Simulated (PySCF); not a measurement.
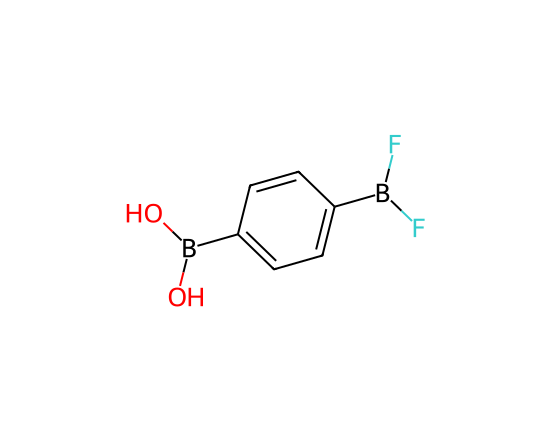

A structural formula.

**Transcribe the drawing into SMILES.**

OB(O)c1ccc(B(F)F)cc1

**Give the formula, hydrogens included.**

C6H6B2F2O2.

**An optimisation with PBE0-D3(BJ)/def2-SVP gave a structure of which point group?**

C1. Other conformers may differ.

More results for the same structure follow; atom numbers are the same in all pictures, views and colours differ. The geometry was computed by an optimisation with PBE0-D3(BJ)/def2-SVP. No frequency run is at hand to confirm it as a minimum.

Charges

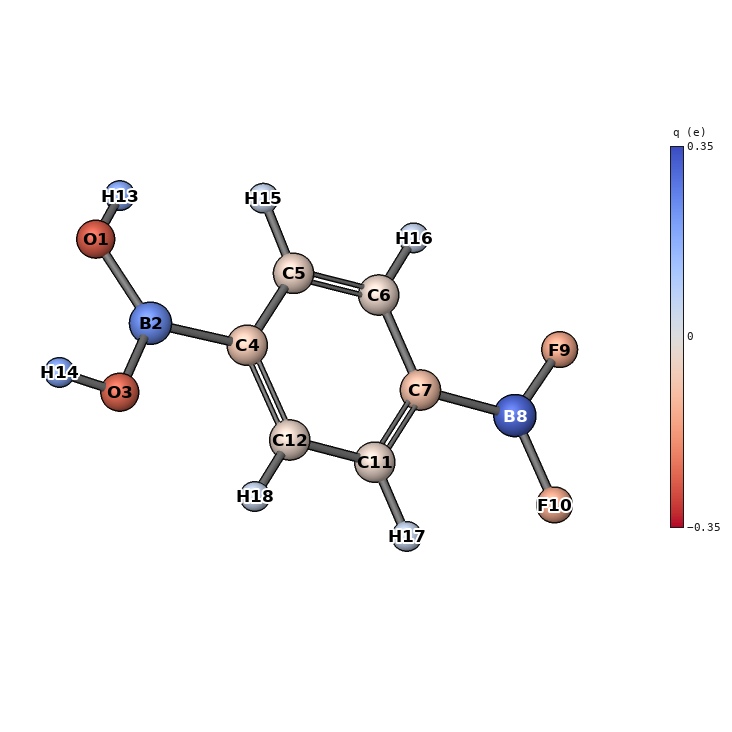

Atoms are coloured by their Hirshfeld charges. No frequency run is at hand to confirm it as a minimum. Properties computed with PBE0/pcSseg-1 in benzene (IEF-PCM) (PySCF 2.14.0).

List the Hirshfeld charges.

```csv
atom,value (e)
O1,−0.26
B2,0.24
O3,−0.25
C4,−0.07
C5,−0.05
C6,−0.04
C7,−0.09
B8,0.30
F9,−0.14
F10,−0.14
C11,−0.04
C12,−0.04
H13,0.18
H14,0.19
H15,0.05
H16,0.05
H17,0.05
H18,0.05
```

Quadrupole coupling

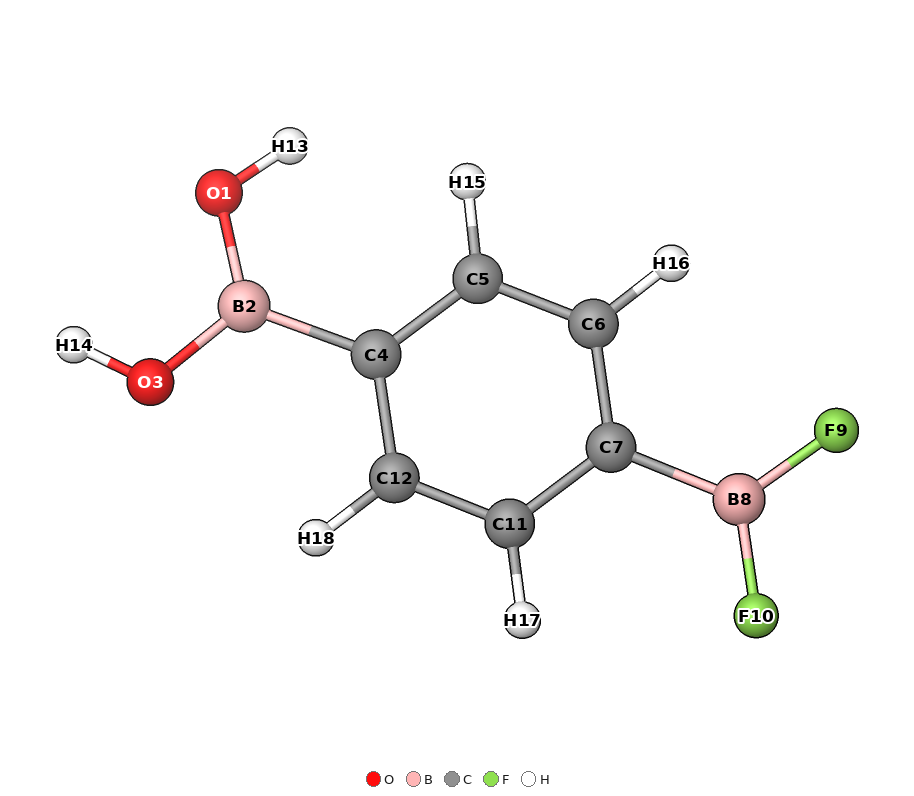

No frequency run is at hand to confirm it as a minimum. Electric field gradients from the ground-state density, PBE0/pcSseg-1 in benzene (IEF-PCM) (PySCF 2.14.0), non-relativistic apart from any core potentials.

Give the largest field-gradient component, the quadrupole coupling constant and the asymmetry for 17O at O1 (Q = −25.6 mb), 11B at B2 (Q = 40.59 mb), 17O at O3 (Q = −25.6 mb), 11B at B8 (Q = 40.59 mb).

```tsv
atom	V_zz (a.u.)	e²qQ/h (MHz)	η
O1	1.339	−8.05	0.26
B2	0.344	3.28	0.32
O3	1.340	−8.06	0.20
B8	0.356	3.40	0.69
```

Dipole moment

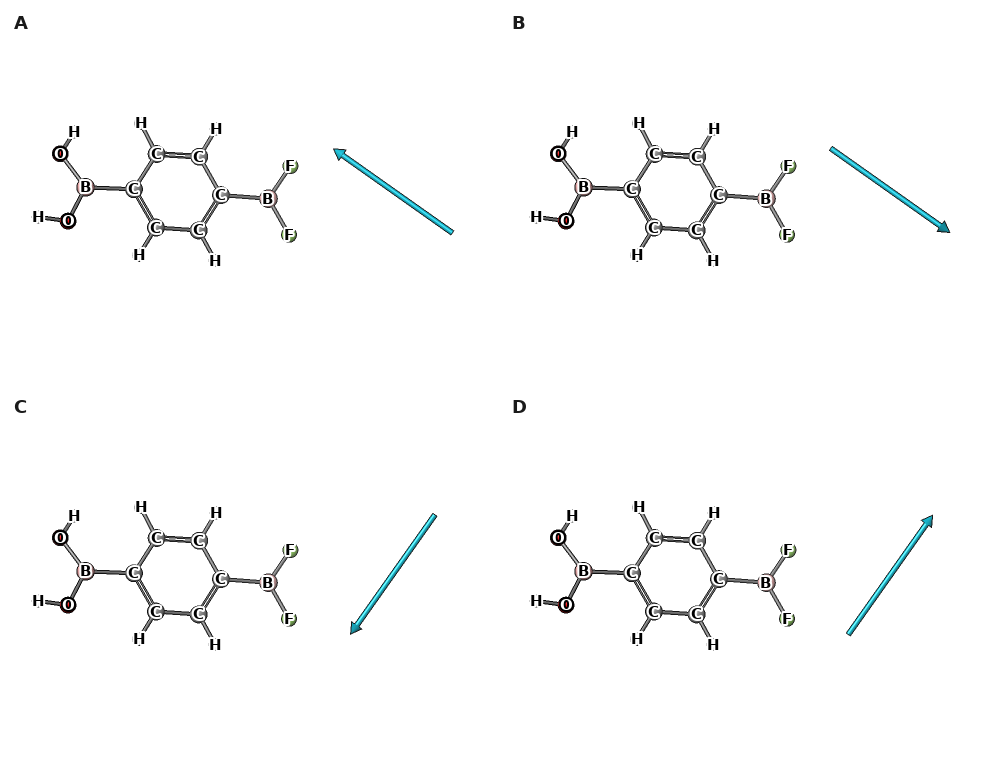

The same molecule four times, each with an arrow. No frequency run is at hand to confirm it as a minimum. Properties computed with PBE0/pcSseg-1 in water (IEF-PCM) (PySCF 2.14.0).

**Which arrow points along the dipole moment, from the negative to the positive end?**

A. The dipole moment is 3.15 D.

NMR shielding

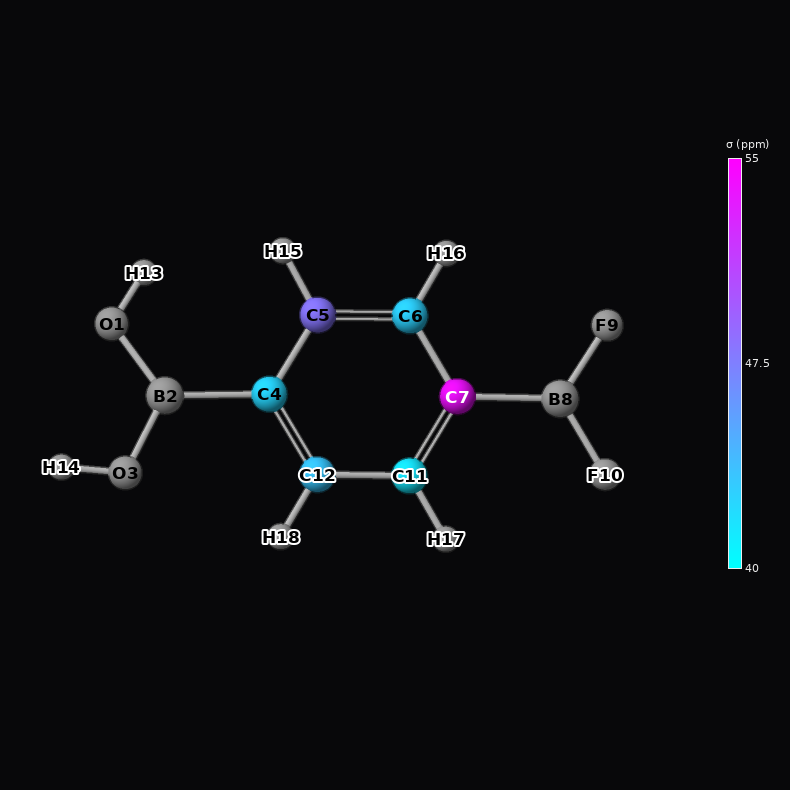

Atoms are coloured by their isotropic NMR shieldings (C only, the others grey). No frequency run is at hand to confirm it as a minimum. Method: GIAO PBE0/pcSseg-1 NMR shielding, non-relativistic, IEF-PCM benzene (PySCF 2.14.0).

List the isotropic NMR shieldings of the C atoms.

```csv
atom,σ (ppm)
C4,42.4
C5,48.0
C6,42.7
C7,54.0
C11,41.4
C12,43.3
```

Wall time of the runs with 18 atoms in the input: PBE0/pcSseg-1 NMR shielding (2 runs), 67 to 73 s each; PBE0-D3(BJ)/def2-SVP geometry optimisation, 3.5 min. They ran on one thread (processor not recorded). Each time covers all that its run computed.
